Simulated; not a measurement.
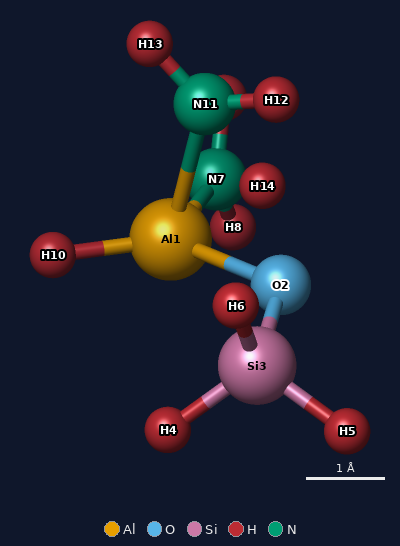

The starting structure (ball-and-stick view, seen at an oblique angle; atoms are numbered from 1 in the order of the input). Sticks mark near contacts.

Geometry relaxation, with input and output: AlSiN$_{2}$H$_{9}$O (part 1 of 2)

The run: geometry relaxation of AlSiN$_{2}$H$_{9}$O. Method and program: RKS B3LYP/def2-SVP.

The input holds or restrains some coordinates. It belongs to a series of runs on one base structure; here: pulled along the bonds that form and break, towards end A. Figures and captions count atoms from 1; the log counts them from 0 in places.

### Input
```yaml
crystal:
  periodic: [false, false, false]
  atoms:
    - { symbol: Al, position_ang: [0.0, 0.0, 0.0] }
    - { symbol: O, position_ang: [0.0, 0.0, 2.13] }
    - { symbol: Si, position_ang: [-1.3147, -0.4067, 3.0936] }
    - { symbol: H, position_ang: [-2.239, -1.2403, 2.3304] }
    - { symbol: H, position_ang: [-0.8506, -1.1432, 4.2657] }
    - { symbol: H, position_ang: [-1.9987, 0.8095, 3.5233] }
    - { symbol: "N", position_ang: [1.6627, 0.0, -0.96] }
    - { symbol: H, position_ang: [2.1293, -0.9179, -1.2118] }
    - { symbol: H, position_ang: [2.1141, 0.9179, -1.2382] }
    - { symbol: H, position_ang: [-1.351, 0.0, -0.78] }
    - { symbol: "N", position_ang: [0.0995, 2.1044, 0.7] }
    - { symbol: H, position_ang: [0.493, 2.3259, 1.659] }
    - { symbol: H, position_ang: [-0.2465, 2.8877, 0.0753] }
    - { symbol: H, position_ang: [0.0609, 1.2889, 1.7979] }
basis:
  gaussian: { orbitals: def2-SVP }
hamiltonian:
  xc: b3lyp
relax:
  f_tol: 0.15
  max_steps: 25
  restrain:
    - { distance: [0, 10], at: 3.12, k: 30.0 }
    - { distance: [13, 1], at: 2.21, k: 30.0 }
    - { distance: [0, 1], at: 1.78, k: 30.0 }
    - { distance: [13, 10], at: 1.06, k: 30.0 }
output:
  orbitals: {}
```

Hardware: 4 threads of Arm Neoverse V2, 24 GiB of memory available, shared host.

Run as:
```bash
dft run input.yaml --threads 4 --pin off --max-ram 5120MiB --backend cpu --events-out ev --progress --plain --runs-dir out
```

### The program's output
```
The last accepted step is kept in [file] (removed where the run ends without a failure and the disk answers)
Engine: dft, aarch64-unknown-linux-gnu
Functional definition: B3LYP
  parameter a0 = 0.2
  parameter ax = 0.72
  parameter ac = 0.81
  exchange = (1 - a0 - ax)*slater_x + ax*b88_x + a0*exact_x
  correlation = (1 - ac)*vwn_rpa_c + ac*lyp_c
1292 factors; integrals over basis functions are off by at most 3.9e-4 eV
mean field evaluation 1: about -19625.9154 eV, gradient 8.7e1 eV
mean field evaluation 2: about -19570.7674 eV, gradient 1.5e2 eV
mean field evaluation 4: about -19640.3430 eV, gradient 1.7e1 eV
mean field evaluation 8: about -19640.8591 eV, gradient 4.5e-1 eV
mean field evaluation 16: about -19640.8674 eV, gradient 2.7e-5 eV
mean field -19640.86735718 eV, -721.7885623183 hartree, gradient 2.7e-5 eV, S^2 0.000000; 0 other end points of the search recorded, 0 dependent functions left out
the calculation of the forces begins
reference -19640.86768101 eV, -721.7885742187 hartree; 29, 29 occupied and 94, 94 virtual orbitals, 1292 factors
relax step   1: F+E_penalty+E_count = -19640.86735718 eV  Δ(F+E_penalty+E_count) = +0.000e0 eV  max|allowed force component| = 3.636e0 eV/Å  E_restraint = 26.96511608 eV  max|allowed force component, restraints' pulls added| = 2.839e1 eV/Å  Δτ_max = 0.0000 Å  (27 SCF iters, accepted)
  distance Al 0 - N 10 = 2.2200 Å
  distance H 13 - O 1 = 1.3324 Å
  distance Al 0 - O 1 = 2.1300 Å
  distance H 13 - N 10 = 1.3682 Å
these checks for a lower state are left out or cut short: starts, cluster_reference, orbital_swaps, neighbouring_geometries, increment
1292 factors; integrals over basis functions are off by at most 4.2e-4 eV
mean field -19640.44710500 eV, -721.7731183355 hartree, gradient 8.0e-5 eV, S^2 0.000000; 0 other end points of the search recorded, 0 dependent functions left out
[... from here on the field's lines of each further geometry are left out, up to the last ...]
relax step   2: F+E_penalty+E_count = -19640.44710500 eV  Δ(F+E_penalty+E_count) = +4.203e-1 eV  max|allowed force component| = 4.317e0 eV/Å  E_restraint = 10.85756802 eV  max|allowed force component, restraints' pulls added| = 1.833e1 eV/Å  Δτ_max = 0.1925 Å  (30 SCF iters, accepted)
relax step   3: F+E_penalty+E_count = -19641.01952194 eV  Δ(F+E_penalty+E_count) = -5.724e-1 eV  max|allowed force component| = 4.625e0 eV/Å  E_restraint = 2.67366915 eV  max|allowed force component, restraints' pulls added| = 6.833e0 eV/Å  Δτ_max = 0.1946 Å  (31 SCF iters, accepted)
relax step   4: F+E_penalty+E_count = -19642.27961792 eV  Δ(F+E_penalty+E_count) = -1.260e0 eV  max|allowed force component| = 3.006e0 eV/Å  E_restraint = 0.27618138 eV  max|allowed force component, restraints' pulls added| = 3.350e0 eV/Å  Δτ_max = 0.1991 Å  (29 SCF iters, accepted)
relax step   5: F+E_penalty+E_count = -19643.41055230 eV  Δ(F+E_penalty+E_count) = -1.131e0 eV  max|allowed force component| = 3.073e0 eV/Å  E_restraint = 0.02522362 eV  max|allowed force component, restraints' pulls added| = 1.929e0 eV/Å  Δτ_max = 0.1948 Å  (28 SCF iters, accepted)
relax step   6: F+E_penalty+E_count = -19643.88941173 eV  Δ(F+E_penalty+E_count) = -4.789e-1 eV  max|allowed force component| = 2.204e0 eV/Å  E_restraint = 0.01929302 eV  max|allowed force component, restraints' pulls added| = 1.270e0 eV/Å  Δτ_max = 0.1944 Å  (28 SCF iters, accepted)
relax step   7: F+E_penalty+E_count = -19644.10779740 eV  Δ(F+E_penalty+E_count) = -2.184e-1 eV  max|allowed force component| = 1.603e0 eV/Å  E_restraint = 0.02087712 eV  max|allowed force component, restraints' pulls added| = 7.354e-1 eV/Å  Δτ_max = 0.2000 Å  (27 SCF iters, accepted)
relax step   8: F+E_penalty+E_count = -19644.25795540 eV  Δ(F+E_penalty+E_count) = -1.502e-1 eV  max|allowed force component| = 1.105e0 eV/Å  E_restraint = 0.01934016 eV  max|allowed force component, restraints' pulls added| = 3.350e-1 eV/Å  Δτ_max = 0.1999 Å  (28 SCF iters, accepted)
relax step   9: F+E_penalty+E_count = -19644.33353536 eV  Δ(F+E_penalty+E_count) = -7.558e-2 eV  max|allowed force component| = 9.347e-1 eV/Å  E_restraint = 0.01641704 eV  max|allowed force component, restraints' pulls added| = 2.897e-1 eV/Å  Δτ_max = 0.2000 Å  (28 SCF iters, accepted)
relax step  10: F+E_penalty+E_count = -19644.38548822 eV  Δ(F+E_penalty+E_count) = -5.195e-2 eV  max|allowed force component| = 8.975e-1 eV/Å  E_restraint = 0.01480447 eV  max|allowed force component, restraints' pulls added| = 7.949e-1 eV/Å  Δτ_max = 0.1953 Å  (28 SCF iters, accepted)
relax step  11: F+E_penalty+E_count = -19644.43887079 eV  Δ(F+E_penalty+E_count) = -5.338e-2 eV  max|allowed force component| = 8.167e-1 eV/Å  E_restraint = 0.01390229 eV  max|allowed force component, restraints' pulls added| = 8.167e-1 eV/Å  Δτ_max = 0.1945 Å  (28 SCF iters, accepted)
relax step  12: F+E_penalty+E_count = -19644.53351048 eV  Δ(F+E_penalty+E_count) = -9.464e-2 eV  max|allowed force component| = 7.810e-1 eV/Å  E_restraint = 0.01482043 eV  max|allowed force component, restraints' pulls added| = 3.625e-1 eV/Å  Δτ_max = 0.1999 Å  (28 SCF iters, accepted)
relax step  13: F+E_penalty+E_count = -19644.57761576 eV  Δ(F+E_penalty+E_count) = -4.411e-2 eV  max|allowed force component| = 7.749e-1 eV/Å  E_restraint = 0.01629261 eV  max|allowed force component, restraints' pulls added| = 2.503e-1 eV/Å  Δτ_max = 0.1999 Å  (28 SCF iters, accepted)
relax step  14: F+E_penalty+E_count = -19644.61089095 eV  Δ(F+E_penalty+E_count) = -3.328e-2 eV  max|allowed force component| = 8.165e-1 eV/Å  E_restraint = 0.01692356 eV  max|allowed force component, restraints' pulls added| = 2.015e-1 eV/Å  Δτ_max = 0.2000 Å  (27 SCF iters, accepted)
relax step  15: F+E_penalty+E_count = -19644.62855578 eV  Δ(F+E_penalty+E_count) = -1.766e-2 eV  max|allowed force component| = 8.299e-1 eV/Å  E_restraint = 0.01713374 eV  max|allowed force component, restraints' pulls added| = 1.128e-1 eV/Å  Δτ_max = 0.2000 Å  (27 SCF iters, accepted)
relax step  16: F+E_penalty+E_count = -19644.62795706 eV  Δ(F+E_penalty+E_count) = +5.987e-4 eV  max|allowed force component| = 8.231e-1 eV/Å  E_restraint = 0.01651654 eV  max|allowed force component, restraints' pulls added| = 4.387e-1 eV/Å  Δτ_max = 0.1944 Å  (27 SCF iters, accepted)
relax step  17: F+E_penalty+E_count = -19644.63802576 eV  Δ(F+E_penalty+E_count) = -1.007e-2 eV  max|allowed force component| = 8.851e-1 eV/Å  E_restraint = 0.01749883 eV  max|allowed force component, restraints' pulls added| = 1.872e-1 eV/Å  Δτ_max = 0.1999 Å  (27 SCF iters, accepted)
relax step  18: F+E_penalty+E_count = -19644.62813526 eV  Δ(F+E_penalty+E_count) = +9.890e-3 eV  max|allowed force component| = 7.548e-1 eV/Å  E_restraint = 0.01532442 eV  max|allowed force component, restraints' pulls added| = 4.982e-1 eV/Å  Δτ_max = 0.1586 Å  (27 SCF iters, rejected (line search))
the calculation of the forces begins
reference -19644.64502471 eV, -721.9273890393 hartree; 29, 29 occupied and 94, 94 virtual orbitals, 1292 factors
relax step  19: F+E_penalty+E_count = -19644.64468027 eV  Δ(F+E_penalty+E_count) = -6.655e-3 eV  max|allowed force component| = 9.006e-1 eV/Å  E_restraint = 0.01778455 eV  max|allowed force component, restraints' pulls added| = 3.685e-2 eV/Å  Δτ_max = 0.0793 Å  (28 SCF iters, accepted)
```

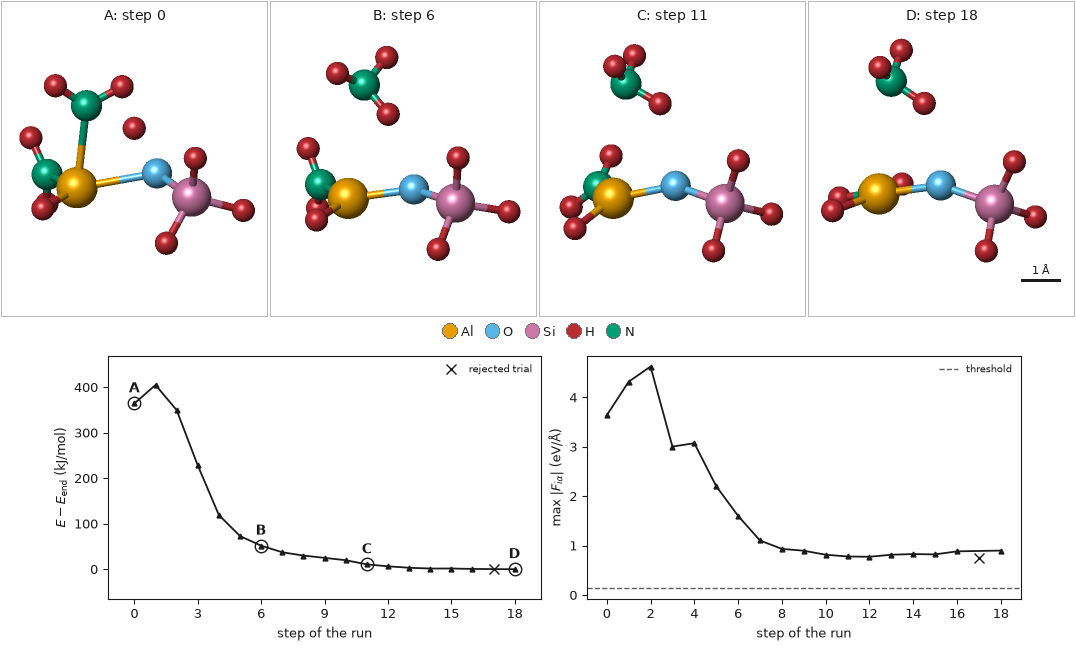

Frames of the restrained relaxation (ball-and-stick view, seen at a tilt) above the curves, on which the letters mark them (the first geometry is step 0 here and step 1 in the log).

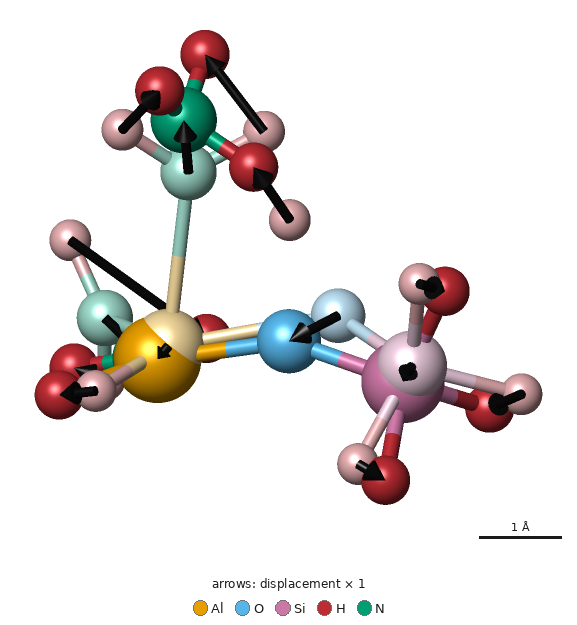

Start (faint) and end (solid) with the displacements as black arrows, at true length (ball-and-stick view, seen at a tilt). The two geometries are laid on each other by the best rigid fit. The atom that moves furthest after the best rigid fit is H9 (2.11 Å). By element the largest moves are H 2.11 Å, O 0.75 Å, N 0.73 Å, Si 0.31 Å, Al 0.21 Å. Distances before and after: Al1–N11 2.220 → 3.102 Å, Al1–O2 2.130 → 1.760 Å, N11–H14 1.368 → 1.040 Å, Al1–N7 1.920 → 1.771 Å. New bonds form: N11–H14 (1.37 → 1.04 Å). Bonds break: Al1–N11 (2.22 → 3.10 Å). Among the angles that change: Al1–O2–Si3 125.0° → 155.1°, H12–N11–H13 120.0° → 107.7°, H8–N7–H9 120.0° → 110.1°. Over 18 geometry steps the energy falls by 364.5 kJ/mol. The largest force component goes from 3.6 to 0.9 eV/Å. The line search rejected the trial step at point 17 (counted from 0) and went back. (Atoms are counted from 1 in the order of the input.)

```
  distance Al 0 - N 10 = 3.1022 Å
  distance H 13 - O 1 = 2.2159 Å
  distance Al 0 - O 1 = 1.7595 Å
  distance H 13 - N 10 = 1.0396 Å
1292 factors; integrals over basis functions are off by at most 5.3e-4 eV
mean field -19644.64468027 eV, -721.9273763817 hartree, gradient 7.7e-6 eV, S^2 0.000000; 1 other end points of the search recorded, 0 dependent functions left out
the calculation of the forces begins
reference -19644.64502471 eV, -721.9273890393 hartree; 29, 29 occupied and 94, 94 virtual orbitals, 1292 factors
Total energy: -19644.64502471 eV, -721.9273890393 hartree
Atom 0 at    -0.026823    -0.146575    -0.154669 Å, force    -0.174519     0.539845     0.719053 eV/Å
Atom 1 at    -0.462519    -0.068970     1.548284 Å, force     0.129193    -0.214283    -0.607880 eV/Å
Atom 2 at    -1.174553    -0.604006     2.933994 Å, force     0.010362     0.036853     0.015848 eV/Å
Atom 3 at    -2.370973    -1.456168     2.656406 Å, force    -0.002970    -0.013830    -0.012116 eV/Å
Atom 4 at    -0.220958    -1.400517     3.765719 Å, force     0.001646    -0.002724    -0.011417 eV/Å
Atom 5 at    -1.621404     0.571070     3.744319 Å, force     0.000713    -0.006634     0.010175 eV/Å
Atom 6 at     1.640143    -0.591312    -0.555267 Å, force    -0.018007    -0.007194     0.014936 eV/Å
Atom 7 at     1.997833    -0.675024    -1.502138 Å, force    -0.002240    -0.000255     0.006605 eV/Å
Atom 8 at     2.395781    -0.700212     0.114260 Å, force     0.011018    -0.004052    -0.007160 eV/Å
Atom 9 at    -1.144847    -0.059877    -1.259832 Å, force     0.024917    -0.012376     0.022889 eV/Å
Atom 10 at    -0.062377     2.810671     0.781948 Å, force    -0.131383    -0.900591     0.291120 eV/Å
Atom 11 at     0.749763     3.350140     1.080939 Å, force    -0.000276     0.009910     0.005884 eV/Å
Atom 12 at    -0.846398     3.456554     0.688993 Å, force     0.002761    -0.002367     0.000314 eV/Å
Atom 13 at    -0.293667     2.140429     1.542245 Å, force     0.148786     0.577698    -0.448251 eV/Å
Dipole moment:     0.272290     0.298556     0.061873 e Å
```

### Trajectory as extended XYZ (Å, eV, eV/Å), 19 frames, from step=1 to step=19
```
14
Properties=species:S:1:pos:R:3:forces:R:3 step=1 energy=-19640.86736
Al    0.0000    0.0000    0.0000    2.8105   3.6361   0.5651
O     0.0000    0.0000    2.1300    0.1516   1.2867  -1.9849
Si   -1.3147   -0.4067    3.0936    0.4537   0.0022  -0.1021
H    -2.2390   -1.2403    2.3304   -0.4111  -0.3724  -0.3035
H    -0.8506   -1.1432    4.2657    0.1570  -0.2965   0.4696
H    -1.9987    0.8095    3.5233   -0.3026   0.5176   0.1889
N     1.6627    0.0000   -0.9600   -1.1223  -1.1274   0.6914
H     2.1293   -0.9179   -1.2118   -0.2726   1.9688   0.0310
H     2.1141    0.9179   -1.2382   -0.4600  -1.8466   0.5716
H    -1.3510    0.0000   -0.7800   -0.3643  -0.6962   0.2482
N     0.0995    2.1044    0.7000    0.3667  -1.9497   0.2487
H     0.4930    2.3259    1.6590    0.9418   2.3148  -1.7699
H    -0.2465    2.8877    0.0753    0.1378  -0.8446   2.0647
H     0.0609    1.2889    1.7979   -2.0860  -2.5928  -0.9187
14
Properties=species:S:1:pos:R:3:forces:R:3 step=2 energy=-19640.44710
Al    0.0210   -0.1875    0.0292    2.0205   3.2616   1.0261
O    -0.0103   -0.1598    2.0417   -0.3441   0.3848  -1.7655
Si   -1.3106   -0.4154    3.0894    0.8133  -0.3654  -0.8319
H    -2.2477   -1.2465    2.3290   -0.6061  -0.3324  -0.0574
H    -0.8485   -1.1480    4.2720    0.1104  -0.1745   0.4387
H    -1.9979    0.8155    3.5225   -0.0282   0.3908   0.0393
N     1.6475   -0.0200   -0.9493   -1.1548  -0.8439   0.7647
H     2.1326   -0.8990   -1.2161    0.0379   1.2223  -0.0785
H     2.1006    0.8914   -1.2244   -0.5621  -1.6007   0.5744
H    -1.3501   -0.0177   -0.7702    0.0412  -0.6531   0.4175
N     0.1103    2.2414    0.7809    0.8718  -4.3174   1.2051
H     0.5310    2.4026    1.6758    2.4996   4.1245  -0.0227
H    -0.2546    2.9160    0.1041   -0.6507   0.0208   1.5533
H     0.0356    1.4533    1.7009   -3.0488  -1.1175  -3.2632
14
Properties=species:S:1:pos:R:3:forces:R:3 step=3 energy=-19641.01952
Al    0.0400   -0.3322    0.0633    1.3589   2.9811   0.7073
O    -0.0122   -0.3273    1.9606   -0.5996   0.1981  -1.3228
Si   -1.2971   -0.4268    3.0711    0.8109  -0.7139  -1.0861
H    -2.2620   -1.2521    2.3307   -0.6899  -0.2521   0.1075
H    -0.8477   -1.1486    4.2776    0.1115  -0.0373   0.2688
H    -1.9920    0.8189    3.5190    0.3081   0.2162  -0.1877
N     1.6287   -0.0349   -0.9353   -1.0655  -0.8727   0.7846
H     2.1350   -0.8851   -1.2175    0.1831   0.7939  -0.1219
H     2.0877    0.8658   -1.2130   -0.6303  -1.3177   0.5780
H    -1.3428   -0.0290   -0.7591    0.3729  -0.7210   0.5853
N     0.1259    2.3434    0.8557    0.6571  -3.3817   0.4952
H     0.5960    2.4974    1.6951    3.3529   4.6247   0.7949
H    -0.2722    2.9232    0.1265   -0.6296   0.0539   1.2425
H    -0.0283    1.6135    1.6107   -3.5407  -1.5716  -2.8456
14
Properties=species:S:1:pos:R:3:forces:R:3 step=4 energy=-19642.27962
Al    0.0625   -0.4210    0.0785    0.8235   2.7086  -0.0127
O    -0.0134   -0.4472    1.8798   -0.7285   0.2525  -0.3076
Si   -1.2756   -0.4598    3.0300    0.5131  -0.6384  -0.7758
H    -2.2990   -1.2643    2.3369   -0.5485  -0.1935   0.1539
H    -0.8414   -1.1457    4.2780    0.1445   0.0096  -0.0191
H    -1.9596    0.8140    3.4967    0.5699  -0.0322  -0.4270
N     1.6050   -0.0695   -0.9124   -0.9140  -0.9279   0.7341
H     2.1437   -0.8746   -1.2217    0.3129   0.2191  -0.1648
H     2.0552    0.8176   -1.1835   -0.4627  -0.6193   0.4354
H    -1.3226   -0.0672   -0.7299    0.3821  -0.7166   0.5476
N     0.1280    2.4556    0.9152    1.5668  -3.0058   2.8429
H     0.7192    2.6519    1.7197    1.1534   2.6840  -1.2769
H    -0.2848    2.9475    0.1554   -0.5680   0.6216   0.3200
H    -0.1583    1.6889    1.5425   -2.2445  -0.3618  -2.0500
14
Properties=species:S:1:pos:R:3:forces:R:3 step=5 energy=-19643.41055
Al    0.0789   -0.3923    0.0669    0.3813   1.6989   0.2114
O    -0.0322   -0.4643    1.8280   -0.7384   0.0351   0.1654
Si   -1.2737   -0.5218    2.9872    0.4760  -0.0496  -0.5009
H    -2.3641   -1.2988    2.3524   -0.2855  -0.1765   0.1497
H    -0.8142   -1.1542    4.2605    0.0966  -0.0851  -0.1711
H    -1.8823    0.8021    3.4333    0.4378  -0.1981  -0.4067
N     1.5940   -0.1279   -0.8864   -0.2926  -0.7677   0.3176
H     2.1647   -0.8960   -1.2272    0.1385   0.0661  -0.0446
H     2.0225    0.7600   -1.1392   -0.1756  -0.0720   0.2114
H    -1.3122   -0.1642   -0.6818    0.0524  -0.3958   0.2015
N     0.1304    2.5449    1.0072   -0.3482  -3.0730   1.3890
H     0.8363    2.8029    1.6815    0.3181   1.1615  -0.7651
H    -0.2789    3.0201    0.2156    0.0957   0.3353   0.5512
H    -0.3102    1.7157    1.4871   -0.1562   1.5211  -1.3087
```

Run time: the B3LYP/def2-SVP relaxation behind this (14 atoms in its input) took 43 s on 4 threads of Arm Neoverse V2. The machine was shared with other jobs. The program was a development build.
